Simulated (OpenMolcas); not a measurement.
# C₄AgN₂O₄ (charge −2): excited-state calculation

C₄AgN₂O₄, charge −2, multiplicity 2, set up with CASPT2/ANO-RCC-VDZ, DKH2 (OpenMolcas 26.06).

The geometry comes from this level: GFN2-xTB.

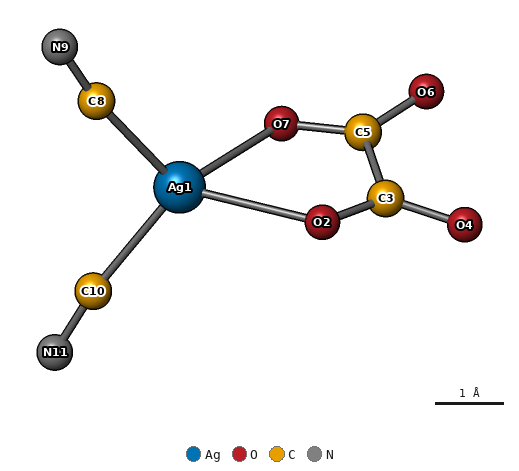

The structure (ball-and-stick view, seen at a tilt; atoms are numbered from 1 in the order of the input). Sticks mark near contacts. Bond lengths as drawn: Ag–C 2.10 to 2.11 Å, Ag–O 2.32 Å, C–C 1.55 Å, C–N 1.15 Å and C–O 1.24 to 1.26 Å.

**Input file**
```
&GATEWAY
Coord
11
angstrom
Ag      -0.691500      -0.779500      -0.025040
O        0.703560       0.420030       1.381260
C        1.444110       1.256640       0.799180
O        2.414750       1.820470       1.332320
C        1.122330       1.604350      -0.680040
O        1.615240       2.641370      -1.154930
O        0.382250       0.813660      -1.322930
C       -2.779370      -0.640340       0.212260
N       -3.899930      -0.398440       0.340960
C       -0.332470      -2.827930      -0.349340
N        0.021020      -3.910320      -0.533690
Basis=ANO-RCC-VDZ
Group=NoSym
RICD
&SEWARD
&RASSCF
FileOrb=$CurrDir/step2.RasOrb
Spin=2
Nactel=8 0 0
Inactive=55
Ras2=5
CIRoot=5 5 1
OrbListing=Nothing
&CASPT2
Multistate=all
```

Machine: 1 thread of Arm Neoverse V2, 112 GiB of memory available, shared host.

Launch command:
```bash
export MOLCAS_MEM=1860
pymolcas step9.inp > step9.log
```

**The program's output**
```
--- Start Module: gateway ---

                                              &GATEWAY

                       available to each process: 1.9 GB of memory, 1 thread

++    Symmetry information:
      ---------------------

                    Character Table for C1

                             E
                    a        1  x, y, xy, Rz, z, xz, Ry, yz, Rx, I
--

++    Basis set information:
      ----------------------

      Basis set label: AG.ANO-RCC...6S5P3D.

      Electronic valence basis set:
      ------------------
      Associated Effective Charge  47.000000 au
      Associated Actual Charge     47.000000 au
      Nuclear Model: Point charge

      Shell  nPrim  nBasis  Cartesian Spherical Contaminant
         s      21       6        X
         p      18       5        X
         d      13       3                 X

      Basis set label: O.ANO-RCC...3S2P.

      Electronic valence basis set:
      ------------------
      Associated Effective Charge   8.000000 au
      Associated Actual Charge      8.000000 au
      Nuclear Model: Point charge

      Shell  nPrim  nBasis  Cartesian Spherical Contaminant
         s      14       3        X
         p       9       2        X

      Basis set label: C.ANO-RCC...3S2P.

      Electronic valence basis set:
      ------------------
      Associated Effective Charge   6.000000 au
      Associated Actual Charge      6.000000 au
      Nuclear Model: Point charge

      Shell  nPrim  nBasis  Cartesian Spherical Contaminant
         s      14       3        X
         p       9       2        X

      Basis set label: O.ANO-RCC...3S2P.

      Electronic valence basis set:
      ------------------
      Associated Effective Charge   8.000000 au
      Associated Actual Charge      8.000000 au
      Nuclear Model: Point charge

      Shell  nPrim  nBasis  Cartesian Spherical Contaminant
         s      14       3        X
         p       9       2        X

      Basis set label: C.ANO-RCC...3S2P.

      Electronic valence basis set:
      ------------------
      Associated Effective Charge   6.000000 au
      Associated Actual Charge      6.000000 au
      Nuclear Model: Point charge

      Shell  nPrim  nBasis  Cartesian Spherical Contaminant
         s      14       3        X
         p       9       2        X

      Basis set label: O.ANO-RCC...3S2P.

      Electronic valence basis set:
      ------------------
      Associated Effective Charge   8.000000 au
      Associated Actual Charge      8.000000 au
      Nuclear Model: Point charge

      Shell  nPrim  nBasis  Cartesian Spherical Contaminant
         s      14       3        X
         p       9       2        X

      Basis set label: C.ANO-RCC...3S2P.

      Electronic valence basis set:
      ------------------
      Associated Effective Charge   6.000000 au
      Associated Actual Charge      6.000000 au
      Nuclear Model: Point charge

      Shell  nPrim  nBasis  Cartesian Spherical Contaminant
         s      14       3        X
         p       9       2        X

      Basis set label: N.ANO-RCC...3S2P.

      Electronic valence basis set:
      ------------------
      Associated Effective Charge   7.000000 au
      Associated Actual Charge      7.000000 au
      Nuclear Model: Point charge

      Shell  nPrim  nBasis  Cartesian Spherical Contaminant
         s      14       3        X
         p       9       2        X

      Basis set label: C.ANO-RCC...3S2P.

      Electronic valence basis set:
      ------------------
      Associated Effective Charge   6.000000 au
      Associated Actual Charge      6.000000 au
      Nuclear Model: Point charge

      Shell  nPrim  nBasis  Cartesian Spherical Contaminant
         s      14       3        X
         p       9       2        X

      Basis set label: N.ANO-RCC...3S2P.

      Electronic valence basis set:
      ------------------
      Associated Effective Charge   7.000000 au
      Associated Actual Charge      7.000000 au
      Nuclear Model: Point charge

      Shell  nPrim  nBasis  Cartesian Spherical Contaminant
         s      14       3        X
         p       9       2        X
--

++    Molecular structure info:
      -------------------------

                    ************************************************
                    **** Cartesian Coordinates / bohr, angstrom ****
                    ************************************************

     Center  Label                x              y              z                     x              y              z
        1      AG1             -1.306746      -1.473042      -0.047319             -0.691500      -0.779500      -0.025040
        2      O2               1.329536       0.793742       2.610203              0.703560       0.420030       1.381260
        3      C3               2.728972       2.374705       1.510231              1.444110       1.256640       0.799180
        4      O4               4.563216       3.440190       2.517720              2.414750       1.820470       1.332320
        5      C5               2.120896       3.031782      -1.285089              1.122330       1.604350      -0.680040
        6      O6               3.052361       4.991466      -2.182501              1.615240       2.641370      -1.154930
        7      O7               0.722348       1.537595      -2.499975              0.382250       0.813660      -1.322930
        8      C8              -5.252248      -1.210067       0.401113             -2.779370      -0.640340       0.212260
        9      N9              -7.369800      -0.752942       0.644321             -3.899930      -0.398440       0.340960
       10      C10             -0.628277      -5.344013      -0.660157             -0.332470      -2.827930      -0.349340
       11      N11              0.039722      -7.389434      -1.008528              0.021020      -3.910320      -0.533690

                    ***************************************
                    *    InterNuclear Distances / bohr    *
                    ***************************************

               1 AG1           2 O2            3 C3            4 O4            5 C5            6 O6
    1 AG1      0.000000
    2 O2       4.376152        0.000000
    3 C3       5.789485        2.380716        0.000000
    4 O4       8.073148        4.179585        2.348348        0.000000
    5 C5       5.794328        4.561620        2.935187        4.537960        0.000000
    6 O6       8.083976        6.599927        4.537432        5.175058        2.348049        0.000000
    7 O7       4.381401        5.199608        4.561694        6.599197        2.380017        4.178394
    8 C8       3.979603        7.226009        8.819332       11.065634        8.671783       10.681789
    9 N9       6.144716        9.051815       10.607411       12.786276       10.398080       12.231541
   10 C10      3.977476        7.224979        8.692544       10.687035        8.837559       11.076406
   11 N11      6.143338        9.040088       10.436217       12.254680       10.630593       12.796128

               7 O7            8 C8            9 N9           10 C10          11 N11
    7 O7       0.000000
    8 C8       7.187611        0.000000
    9 N9       8.978642        2.179940        0.000000
   10 C10      7.250217        6.292608        8.260007        0.000000
   11 N11      9.076466        8.256913       10.083449        2.179755        0.000000

                    *******************************************
                    *    InterNuclear Distances / angstrom    *
                    *******************************************

               1 AG1           2 O2            3 C3            4 O4            5 C5            6 O6
    1 AG1      0.000000
    2 O2       2.315760        0.000000
    3 C3       3.063664        1.259821        0.000000
    4 O4       4.272126        2.211741        1.242692        0.000000
    5 C5       3.066227        2.413906        1.553234        2.401385        0.000000
    6 O6       4.277856        3.492531        2.401106        2.738523        1.242534        0.000000
    7 O7       2.318538        2.751514        2.413945        3.492145        1.259451        2.211111
    8 C8       2.105915        3.823839        4.666990        5.855681        4.588910        5.652559
    9 N9       3.251644        4.790014        5.613200        6.766206        5.502427        6.472653
   10 C10      2.104789        3.823294        4.599896        5.655336        4.676635        5.861381
   11 N11      3.250914        4.783809        5.522608        6.484897        5.625468        6.771419

               7 O7            8 C8            9 N9           10 C10          11 N11
    7 O7       0.000000
    8 C8       3.803520        0.000000
    9 N9       4.751293        1.153574        0.000000
   10 C10      3.836650        3.329905        4.371008        0.000000
   11 N11      4.803059        4.369370        5.335931        1.153477        0.000000

                    **************************************
                    *    Valence Bond Angles / degree    *
                    **************************************
                          Atom centers                 Phi
                      2 O2       3 C3       4 O4       124.21
                      2 O2       3 C3       5 C5       117.83
                      4 O4       3 C3       5 C5       117.96
                      3 C3       5 C5       6 O6       117.95
                      3 C3       5 C5       7 O7       117.86
                      6 O6       5 C5       7 O7       124.19

           ***************************************************************
           *              Valence Dihedral Angles / degree               *
           ***************************************************************
                    Atom centers                       Phi1     Phi2     Theta
           2 O2       3 C3       5 C5       6 O6        117.83   117.95   162.54
           2 O2       3 C3       5 C5       7 O7        117.83   117.86   -17.73
           4 O4       3 C3       5 C5       6 O6        117.96   117.95   -17.48
           4 O4       3 C3       5 C5       7 O7        117.96   117.86   162.25
--

            Nuclear Potential Energy           1000.07823120 au

--- Stop Module: gateway /rc=_RC_ALL_IS_WELL_ ---
--- Module gateway spent 3 seconds ---

--- Start Module: seward ---

                                              &SEWARD

                       available to each process: 1.9 GB of memory, 1 thread

               SEWARD will generate:
                  Multipole Moment integrals up to order  2
                  Kinetic Energy integrals
                  Nuclear Attraction integrals (point charge)
                  One-Electron Hamiltonian integrals
                  Velocity integrals
                  Relativistic Douglas-Kroll-Hess integrals:
                    - Parametrization         : EXP
                    - DKH order of Hamiltonian: 2
                    - DKH order of Properties : 0
                         - multipole moment operators
                         - electric potential operators
                         - contact operators
                  Orbital angular momentum around ( -0.4054  -0.4581  -0.0139 )
                  Velocity quadrupole around ( -0.4054  -0.4581  -0.0139 )
                  Atomic mean-field integrals
                  RI decomposed two-electron repulsion integrals stored Cholesky style
                   - acCD auxiliary basis
                   - CD Threshold:   1.00E-04

                   Integrals are discarded if absolute value <: 1.00E-14
                   Integral cutoff threshold is set to       <: 1.00E-16

            Nuclear Potential Energy           1000.07823120 au

      Basis set specifications :
      Symmetry species         a
      Basis functions          126

--- Stop Module: seward /rc=_RC_ALL_IS_WELL_ ---
--- Module seward spent 4 seconds ---

--- Start Module: rasscf ---

                                              &RASSCF

                       available to each process: 1.9 GB of memory, 1 thread

 ******************** ERROR *********************
 ###############################################################################
 ###    ERROR: No such wave function.                                        ###
 ###############################################################################
 The following combined specifications are wrong.
 Nr of active electrons NACTEL=   8
 Nr of active orbitals     NAC=   5
 Spin degeneracy         ISPIN=   2
 There can be no such wave function.
 ************************************************
--- Stop Module: rasscf /rc=_RC_INPUT_ERROR_ ---

.####################.
.# User input error #.
.####################.

    Timing: Wall=8.11 User=7.53 System=0.56
```

**Outcome**

- outcome: refused by the program
- basis functions: 126

**Diagnosis**

Some settings of this run were drawn to be unusual or wrong (dnel set to -1 (from default)). The program refused the input.

The OpenMolcas run behind this (11 atoms in its input) lasted 8.4 s of wall time on one thread of Arm Neoverse V2. The machine was shared, so the time is rough.
